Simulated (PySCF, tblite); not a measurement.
**C₅H₉FGeO₂: geometry, infrared bands and NMR shifts**

Aim: predict the infrared bands and NMR shifts of C₅H₉FGeO₂ (`[CH3][GeH2][CH2]C(F)(C=O)C=O`).

Programs: tblite 0.8.0 and PySCF 2.14.0, with density-fitted response routines of our own. Each step states its level of theory. These are calculated values for one molecule in the gas phase, unless marked as measured. Atoms count from 0, in the outputs and in this text.

### Step 1. The starting structure

18 atoms, charge 0, multiplicity 1; geometry from: force field or distance geometry start.

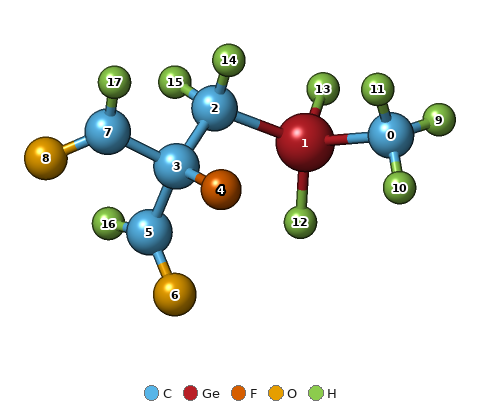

As it starts; carbon blue, germanium red, fluorine orange, oxygen amber, hydrogen green, atoms numbered; sticks join atoms by distance.

### Step 2. Geometry optimisation with GFN2-xTB

The job: settings as JSON, then the geometry in Å.

```
{"job": {"kind": "relax", "xc": "GFN2-xTB", "basis": "xTB"}, "charge": 0, "multiplicity": 1}
C      2.674400    -0.733800    -0.075300
Ge     1.377500     0.230700    -1.184800
C     -0.104200     0.884500    -0.158600
C     -1.178800    -0.142800     0.073000
F     -0.709100    -1.242500     0.788800
C     -1.850900    -0.574300    -1.206000
O     -1.783800    -1.756800    -1.537600
C     -2.250200     0.503700     0.884300
O     -3.398200     0.576300     0.464800
H      3.667600    -0.492200    -0.490600
H      2.462000    -1.819000    -0.035400
H      2.574200    -0.325700     0.973100
H      0.968700    -0.662300    -2.353900
H      2.139300     1.466000    -1.745300
H      0.278000     1.183000     0.859200
H     -0.525400     1.846400    -0.570100
H     -2.372700     0.167300    -1.823100
H     -1.977200     0.897700     1.861000
```

The run is started by

```
$ OMP_NUM_THREADS=1 python probes_run.py task.json out
```

This one command runs all jobs of the session in turn.

Standard output:

```text
step      E/eV     max force
  0    -816.13695    3.738
  1    -816.25765    4.947
  2    -816.45585    0.683
  3    -816.49812    0.744
  4    -816.55219    0.830
  5    -816.57250    0.586
  6    -816.58739    0.438
  7    -816.61060    0.252
  8    -816.61756    0.240
  9    -816.62782    0.223
 10    -816.63519    0.252
 11    -816.64356    0.241
 12    -816.65031    0.220
 13    -816.65679    0.219
 14    -816.66354    0.216
 15    -816.67153    0.266
 16    -816.68116    0.289
 17    -816.69332    0.313
 18    -816.70777    0.389
 19    -816.72284    0.543
 20    -816.73622    0.535
 21    -816.74772    0.386
 22    -816.75789    0.232
 23    -816.76227    0.647
 24    -816.76779    0.651
 25    -816.77373    0.341
 26    -816.78169    0.267
 27    -816.78862    0.386
 28    -816.79566    0.288
 29    -816.80206    0.235
 30    -816.80736    0.161
 31    -816.81137    0.140
 32    -816.81578    0.370
 33    -816.81975    0.205
 34    -816.82565    0.133
 35    -816.82833    0.165
 36    -816.83472    0.227
 37    -816.83837    0.139
 38    -816.84152    0.132
 39    -816.84388    0.144
 40    -816.84646    0.167
 41    -816.84835    0.139
 42    -816.84979    0.096
 43    -816.85078    0.117
 44    -816.85185    0.119
 45    -816.85285    0.121
 46    -816.85382    0.090
 47    -816.85448    0.078
 48    -816.85507    0.087
 49    -816.85554    0.081
 50    -816.85587    0.041
 51    -816.85614    0.046
 52    -816.85646    0.069
 53    -816.85693    0.103
 54    -816.85753    0.101
 55    -816.85816    0.068
 56    -816.85876    0.062
 57    -816.85937    0.099
 58    -816.86000    0.117
 59    -816.86056    0.094
 60    -816.86100    0.061
 61    -816.86142    0.052
 62    -816.86197    0.071
 63    -816.86272    0.086
 64    -816.86357    0.069
 65    -816.86439    0.065
 66    -816.86523    0.117
 67    -816.86589    0.192
 68    -816.86727    0.120
 69    -816.86910    0.108
 70    -816.87016    0.101
 71    -816.87142    0.151
 72    -816.87292    0.140
 73    -816.87433    0.244
 74    -816.87545    0.138
 75    -816.87647    0.122
 76    -816.87772    0.135
 77    -816.87899    0.134
 78    -816.88059    0.148
 79    -816.88128    0.140
 80    -816.88168    0.091
 81    -816.88200    0.072
 82    -816.88244    0.075
 83    -816.88272    0.070
 84    -816.88303    0.035
 85    -816.88319    0.034
 86    -816.88331    0.034
 87    -816.88344    0.035
 88    -816.88356    0.028
 89    -816.88365    0.026
 90    -816.88372    0.030
 91    -816.88381    0.026
 92    -816.88392    0.031
 93    -816.88404    0.024
 94    -816.88415    0.025
 95    -816.88427    0.027
 96    -816.88440    0.029
 97    -816.88453    0.023
 98    -816.88461    0.019
 99    -816.88466    0.021
100    -816.88471    0.022
101    -816.88478    0.022
102    -816.88488    0.028
103    -816.88496    0.024
104    -816.88503    0.023
105    -816.88514    0.032
106    -816.88535    0.042
107    -816.88568    0.057
108    -816.88603    0.055
109    -816.88628    0.028
110    -816.88639    0.028
111    -816.88647    0.027
112    -816.88662    0.037
113    -816.88682    0.046
114    -816.88709    0.042
115    -816.88739    0.051
116    -816.88778    0.055
117    -816.88835    0.064
118    -816.88919    0.127
119    -816.88999    0.159
120    -816.89173    0.099
121    -816.89464    0.161
122    -816.89982    0.203
123    -816.90633    0.225
124    -816.91065    0.289
125    -816.90183    0.513
126    -816.85045    2.224
127    -816.89998    0.549
128    -816.90454    0.510
129    -816.91941    0.104
130    -816.92005    0.191
131    -816.92160    0.152
132    -816.92411    0.075
133    -816.92685    0.116
134    -816.92813    0.102
135    -816.92863    0.057
136    -816.92896    0.082
137    -816.92937    0.099
138    -816.92980    0.081
139    -816.93022    0.073
140    -816.93055    0.051
141    -816.93090    0.040
142    -816.93121    0.032
143    -816.93142    0.032
144    -816.93157    0.033
145    -816.93174    0.033
146    -816.93200    0.054
147    -816.93232    0.065
148    -816.93263    0.074
149    -816.93287    0.059
150    -816.93305    0.046
151    -816.93322    0.031
152    -816.93341    0.033
153    -816.93360    0.033
154    -816.93378    0.032
155    -816.93397    0.038
156    -816.93416    0.038
157    -816.93434    0.034
158    -816.93448    0.034
159    -816.93457    0.030
160    -816.93464    0.025
161    -816.93473    0.022
162    -816.93483    0.031
163    -816.93494    0.030
164    -816.93507    0.024
165    -816.93520    0.033
166    -816.93532    0.035
167    -816.93540    0.025
168    -816.93544    0.013
169    -816.93547    0.012
170    -816.93549    0.011
171    -816.93552    0.015
172    -816.93553    0.011
173    -816.93555    0.009
```

Step by step: (not every step is listed)

| step | energy from step 0 (eV) | largest force (eV/Å) |
| --- | --- | --- |
| 0 | 0.0000 | 3.7381 |
| 1 | -0.1207 | 4.9473 |
| 2 | -0.3189 | 0.6830 |
| 3 | -0.3612 | 0.7439 |
| 4 | -0.4152 | 0.8300 |
| 5 | -0.4356 | 0.5857 |
| 6 | -0.4504 | 0.4376 |
| 7 | -0.4737 | 0.2522 |
| 8 | -0.4806 | 0.2397 |
| 24 | -0.6308 | 0.6512 |
| 40 | -0.7095 | 0.1674 |
| 56 | -0.7218 | 0.0625 |
| 72 | -0.7360 | 0.1400 |
| 88 | -0.7466 | 0.0285 |
| 104 | -0.7481 | 0.0230 |
| 120 | -0.7548 | 0.0994 |
| 136 | -0.7920 | 0.0822 |
| 152 | -0.7965 | 0.0334 |
| 168 | -0.7985 | 0.0128 |
| 169 | -0.7985 | 0.0124 |
| 170 | -0.7985 | 0.0114 |
| 171 | -0.7986 | 0.0148 |
| 172 | -0.7986 | 0.0114 |
| 173 | -0.7986 | 0.0086 |

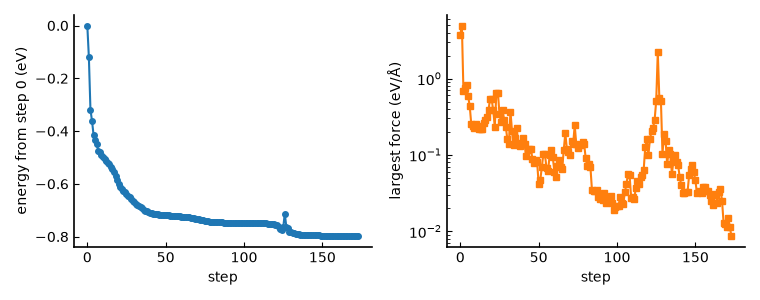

Energy and largest force along the relaxation.

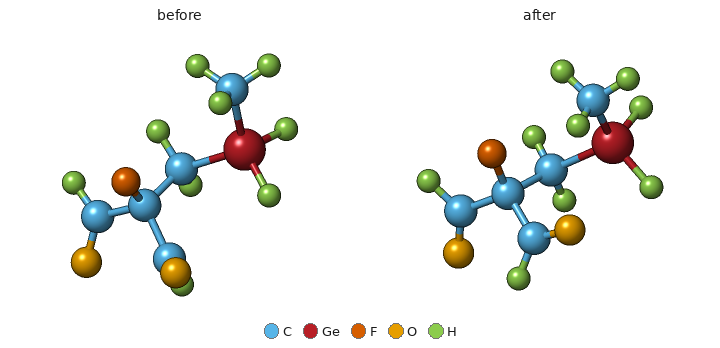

The geometry before (left) and after (right).

Distances of close pairs at the start and the end, largest changes first:

| bond | before (Å) | after (Å) | change (Å) |
| --- | --- | --- | --- |
| Ge1–C2 | 1.917 | 2.008 | +0.091 |
| C0–H11 | 1.129 | 1.087 | -0.043 |
| Ge1–H13 | 1.556 | 1.516 | -0.040 |
| C2–H15 | 1.128 | 1.089 | -0.039 |
| C2–H14 | 1.127 | 1.091 | -0.036 |
| C5–O6 | 1.230 | 1.194 | -0.036 |
| Ge1–H12 | 1.527 | 1.500 | -0.027 |
| C7–O8 | 1.224 | 1.198 | -0.026 |

The end geometry stands in the next job.

### Step 3. Harmonic vibrations with GFN2-xTB

The job: settings as JSON, then the geometry in Å.

```
{"job": {"kind": "ir", "xc": "GFN2-xTB", "basis": "xTB"}, "charge": 0, "multiplicity": 1}
C      2.342888    -1.023673    -0.208048
Ge     1.416360     0.385659    -1.212409
C     -0.226108     1.128635    -0.327251
C     -1.101417     0.008402     0.223412
F     -0.331368    -0.727078     1.116664
C     -1.466735    -0.872547    -0.959025
O     -0.634938    -1.460984    -1.581397
C     -2.291903     0.576704     0.946408
O     -3.291059     0.942966     0.395155
H      3.337630    -1.172902    -0.618393
H      1.797938    -1.960120    -0.265859
H      2.438589    -0.745533     0.837922
H      1.124878     0.032762    -2.641212
H      2.298245     1.617016    -1.282789
H      0.071789     1.772400     0.501776
H     -0.808185     1.729346    -1.024953
H     -2.538853    -0.882061    -1.215002
H     -2.146509     0.657327     2.038584
```

Standard output:

```text
mode    cm-1     km/mol
  1      68.5      0.93
  2      84.6      1.93
  3     115.9      1.50
  4     136.5     10.26
  5     139.6     13.66
  6     147.3      0.59
  7     163.3     15.32
  8     184.2     10.32
  9     200.8      3.28
 10     272.1     18.25
 11     301.4      4.52
 12     404.8      1.99
 13     452.6     31.49
 14     516.8      4.46
 15     550.2     24.66
 16     588.0     29.09
 17     601.7     18.01
 18     660.5     68.29
 19     674.2    149.45
 20     761.6    135.83
 21     791.6     57.17
 22     817.5    135.80
 23     834.7    105.74
 24     880.8    156.48
 25     887.1      8.95
 26     894.8      1.17
 27    1002.7     61.95
 28    1080.1     28.31
 29    1093.1     46.96
 30    1179.1     15.94
 31    1215.7      5.64
 32    1318.8     13.28
 33    1323.3      8.81
 34    1342.3     19.08
 35    1438.5      3.26
 36    1444.9      0.84
 37    1449.5      1.05
 38    1775.5    419.10
 39    1790.6     95.88
 40    1909.8    359.31
 41    2010.5    398.08
 42    2805.4     68.67
 43    2826.4     39.46
 44    2971.3     23.04
 45    2995.3     13.27
 46    3020.9      7.75
 47    3022.9     24.78
 48    3040.8     14.01
```

The strongest bands and the atoms that carry them (share of the mass-weighted mode):

| cm⁻¹ | km/mol | atoms |
| --- | --- | --- |
| 674 | 149.4 | C7 31 %, H13 25 % |
| 762 | 135.8 | C2 28 %, H15 24 %, H14 20 %, H12 16 % |
| 818 | 135.8 | H11 33 %, H9 28 %, C0 15 % |
| 835 | 105.7 | H10 38 %, C0 15 %, H9 14 %, H13 14 % |
| 881 | 156.5 | H12 47 %, H13 43 % |
| 1776 | 419.1 | C7 39 %, O8 27 %, C5 19 %, O6 13 % |
| 1910 | 359.3 | H13 92 % |
| 2010 | 398.1 | H12 92 % |

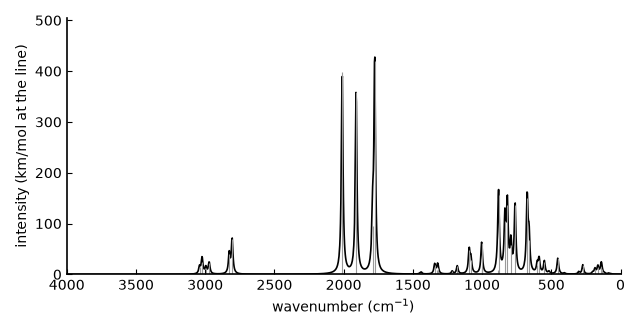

The infrared spectrum from these modes, unscaled. Lines are broadened to a width of 14 cm⁻¹ (Lorentzian).

### Step 4. Shielding tensors: PBE0/pcSseg-1

Settings changed since step 3:

```diff
@@ -1,2 +1,2 @@
-{"job": {"kind": "ir", "xc": "GFN2-xTB", "basis": "xTB"}, "charge": 0, "multiplicity": 1}
+{"job": {"kind": "nmr", "xc": "PBE0", "basis": "pcSseg-1"}, "charge": 0, "multiplicity": 1}
 C      2.342888    -1.023673    -0.208048
```

With the program's defaults for keys left out, this is: GIAO PBE0/pcSseg-1 NMR shielding, non-relativistic, gas phase.

Standard output:

```text
coarse grid: 71224 points
cycle   1  E = -2521.8975249260  dE =  6.212e-01  |g| = 1.420e+00  |ddm| = 3.876e+00
cycle   2  E = -2520.9528509865  dE =  9.447e-01  |g| = 2.624e+00  |ddm| = 3.130e+00
cycle   3  E = -2522.1606567242  dE = -1.208e+00  |g| = 4.269e-01  |ddm| = 2.565e+00
cycle   4  E = -2522.1893538019  dE = -2.870e-02  |g| = 1.200e-01  |ddm| = 3.622e-01
cycle   5  E = -2522.1913451265  dE = -1.991e-03  |g| = 2.321e-02  |ddm| = 9.406e-02
cycle   6  E = -2522.1914252912  dE = -8.016e-05  |g| = 1.157e-02  |ddm| = 2.128e-02
cycle   7  E = -2522.1914458828  dE = -2.059e-05  |g| = 3.145e-03  |ddm| = 8.769e-03
cycle   8  E = -2522.1914475608  dE = -1.678e-06  |g| = 1.189e-03  |ddm| = 3.373e-03
final grid: 151448 points
cycle   9  E = -2522.1914530472  dE =  6.033e-07  |g| = 2.316e-03  |ddm| = 3.491e-03
cycle  10  E = -2522.1914499680  dE =  3.079e-06  |g| = 4.739e-03  |ddm| = 4.753e-03
cycle  11  E = -2522.1914539931  dE = -4.025e-06  |g| = 2.502e-04  |ddm| = 3.255e-03
cycle  12  E = -2522.1914540023  dE = -9.222e-09  |g| = 2.521e-05  |ddm| = 1.676e-04
cycle  13  E = -2522.1914540024  dE = -1.010e-10  |g| = 1.548e-05  |ddm| = 3.676e-05
converged SCF energy = -2522.1914540024

GIAO shielding tensors (ppm)
atom      isotropic    diamagn.    paramagn.     s11        s22        s33       span
  0 C      188.848     250.014     -61.166    182.181    188.225    196.137     13.956
  1 Ge    1482.281    2753.938   -1271.657   1370.982   1483.094   1592.767    221.785
  2 C      159.640     254.884     -95.244    133.194    166.731    178.996     45.802
  3 C       87.854     249.163    -161.308     60.276     99.370    103.916     43.640
  4 F      356.446     479.929    -123.483    293.416    371.906    404.015    110.600
  5 C      -18.250     249.928    -268.179   -104.498    -43.787     93.534    198.032
  6 O     -363.900     402.343    -766.243  -1010.213   -458.815    377.329   1387.542
  7 C      -22.595     249.725    -272.320   -113.094    -36.421     81.730    194.824
  8 O     -352.586     397.177    -749.763  -1017.220   -432.498    391.959   1409.179
  9 H       31.333      27.786       3.547     25.881     27.569     40.549     14.668
 10 H       30.721      31.153      -0.431     25.967     28.688     37.510     11.543
 11 H       31.038      31.325      -0.287     25.793     29.123     38.198     12.405
 12 H       27.570      29.516      -1.946     21.317     22.575     38.819     17.502
 13 H       27.785      29.108      -1.323     20.922     22.652     39.780     18.858
 14 H       30.014      33.009      -2.994     25.618     28.825     35.600      9.982
 15 H       30.951      32.703      -1.752     25.269     29.579     38.005     12.736
 16 H       21.735      29.350      -7.616     19.948     21.190     24.066      4.119
 17 H       21.315      28.250      -6.934     18.430     20.412     25.105      6.675
```

It took 88 s on 1 thread of Arm Neoverse N1, shared host; peak memory 1.1 GiB.

Shifts follow as δ = σ(reference) − σ, with reference shieldings (ppm) from runs at the same level and on the same kind of geometry: ¹H TMS 31.72, ¹³C TMS 186.9, ¹⁹F CFCl3 170.9, ¹⁷O H2O 336.1, ⁷³Ge GeMe4 1331. The references are single molecules in the gas phase, so shifts against H2O, NH3, PH3, H3PO4 or CFCl3 are not on the usual liquid scales and can be off by tens of ppm. Atoms listed in one row are averaged.

| atoms | environment | σ (ppm) | δ (ppm) |
| --- | --- | --- | --- |
| C5, C7 | aldehyde carbonyl carbon | -20.4 | 207.3 |
| C3 | fully substituted sp3 carbon bonded to F, α to a carbonyl | 87.9 | 99.1 |
| C2 | sp3 CH2 bonded to Ge | 159.6 | 27.3 |
| C0 | methyl carbon bonded to Ge | 188.8 | -1.9 |
| H16, H17 | hydrogen on an aldehyde carbonyl carbon | 21.52 | 10.19 |
| H12, H13 | hydrogen on a germanium bonded to 2 C | 27.68 | 4.04 |
| H14, H15 | hydrogen on an sp3 CH2 bonded to Ge | 30.48 | 1.23 |
| H9, H10, H11 | hydrogen on a methyl carbon bonded to Ge | 31.03 | 0.69 |
| Ge1 | germanium bonded to 2 C, 2 H | 1482 | -151 |
| F4 | fluorine on an sp3 carbon | 356.4 | -185.5 |
| O6, O8 | aldehyde oxygen | -358.2 | 694.3 |

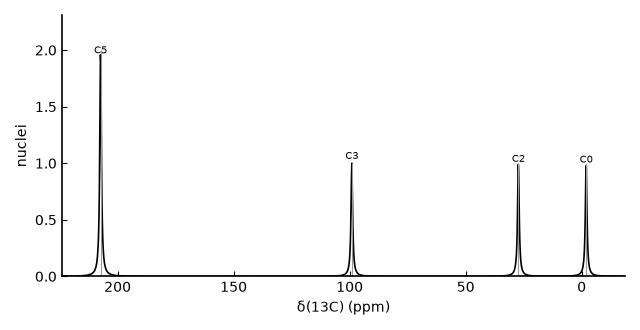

¹³C lines at the computed shifts, without couplings. Lines are broadened to a width of 0.84 ppm (Lorentzian).

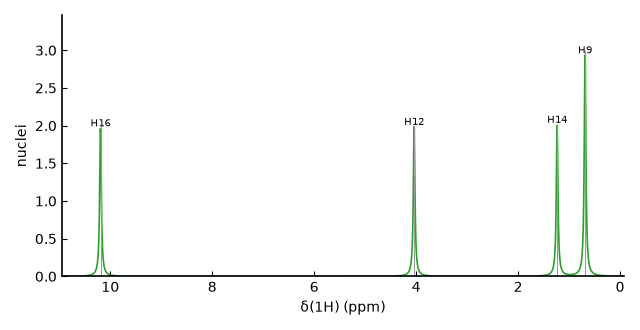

¹H lines at the computed shifts, without couplings. Lines are broadened to a width of 0.04 ppm (Lorentzian).

The run also stored atomic charges by several schemes (e):

| atoms | Mulliken | IAO | Hirshfeld | ESP fit |
| --- | --- | --- | --- | --- |
| C0 | -0.53 | -0.67 | -0.21 | -0.65 |
| Ge1 | 0.41 | 0.65 | 0.33 | 0.63 |
| C2 | -0.47 | -0.51 | -0.16 | -0.55 |
| C3 | -0.05 | 0.21 | 0.08 | 0.37 |
| F4 | -0.31 | -0.32 | -0.08 | -0.28 |
| C5, C7 | 0.34 | 0.25 | 0.14 | 0.32 |
| O6, O8 | -0.34 | -0.36 | -0.18 | -0.40 |

IAO charges:

C0 -0.67; Ge1 0.65; C2 -0.51; C3 0.21; F4 -0.32; C5 0.26; O6 -0.34; C7 0.25; O8 -0.38; H9 0.15; H10 0.16; H11 0.16; H12 -0.09; H13 -0.12; H14 0.16; H15 0.17; H16 0.13; H17 0.12

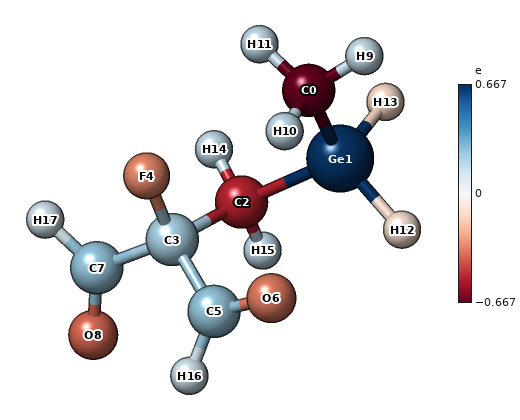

IAO charges, as colours on the atoms.

Mayer bond orders: C0–Ge1 1.03, Ge1–C2 0.84, C2–C3 1.00, C3–F4 0.85, C3–C5 0.87, C5–O6 1.99, C3–C7 0.92, C7–O8 2.02.

### Step 5. Results

| quantity | value |
| --- | --- |
| strongest single infrared mode (GFN2-xTB) | 1776 cm⁻¹, 419 km/mol |
| zero-point energy (GFN2-xTB) | 77.5 kcal/mol |
| ¹³C shifts against TMS (PBE0/pcSseg-1, means over atoms taken as alike) | 207.3, 99.1, 27.3, -1.9 ppm |
| ¹H shifts against TMS (PBE0/pcSseg-1, means over atoms taken as alike) | 10.19, 4.04, 1.23, 0.69 ppm |
| ⁷³Ge shifts against GeMe4 (PBE0/pcSseg-1) | -151 ppm |
| ¹⁹F shifts against CFCl3 (PBE0/pcSseg-1) | -185.5 ppm |
| ¹⁷O shifts against H2O (PBE0/pcSseg-1, means over atoms taken as alike) | 694.3 ppm |

What this shows: Relaxing lowered the energy by 0.799 eV in 173 steps; the close pair that moved most is Ge1–C2, from 1.917 to 2.008 Å. All 48 modes are real, so the xTB geometry is a minimum. The strongest single mode, at 1776 cm⁻¹, is spread over several atoms, C7, O8, C5, O6 among them. Unscaled tight-binding wavenumbers are off by several per cent, some by more. Its intensities can rank the bands wrongly. The most deshielded carbon is C5, C7 (mean) (aldehyde carbonyl carbon), at 207.3 ppm: the double bond to the heteroatom, with no lone-pair donor beside it, deshields it most. H16, H17 (mean) (hydrogen on an aldehyde carbonyl carbon) lies farthest downfield among hydrogen, at 10.19 ppm; deshielded by the polar, anisotropic C=O bond. At PBE0/pcSseg-1: Shielding is most anisotropic at O6, O8 (span 1398 ppm, paramagnetic term -758 ppm). Spin-orbit coupling is left out, which matters for shieldings and couplings at and beside the heavy atoms.
